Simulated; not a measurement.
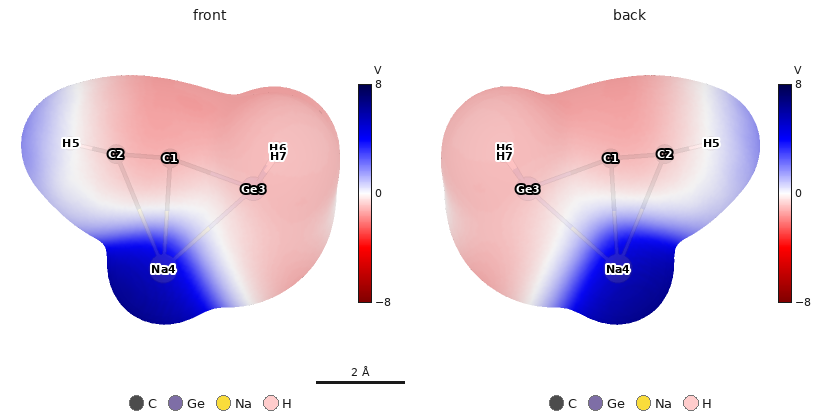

The picture shows: C$_{2}$H$_{3}$GeNa. The electrostatic potential painted on the density surface at 0.002 e/bohr³, seen from the front and from behind; the colour scale runs from red (negative) to blue (positive).

Geometry: B3LYP-D3(BJ)/def2-SVP.

Theory: isolated molecule in a Gaussian basis; Kohn-Sham density functional theory, functional PBE0.

```xyz
7

C    -0.5885   -1.0671   -0.5008
C    -1.4772   -1.3368    0.3082
Ge    1.1244   -1.0269   -1.5617
Na    0.9003   -2.8556    0.4714
H    -2.3380   -1.4545    0.9427
H     0.5046   -1.0990   -3.0006
H     1.4251    0.5086   -1.4533
```

Where is the surface potential most negative and most positive?

The most negative region (about −1.4 V, or −32 kcal/mol for a unit charge) lies over C1, the most positive (about +6.3 V, or +145 kcal/mol for a unit charge) over Na4.

Timing: the run behind this (7 atoms in its input) took 8.7 s of wall time on 2 threads of Arm Neoverse V1. The host was shared, and the program was a development build.
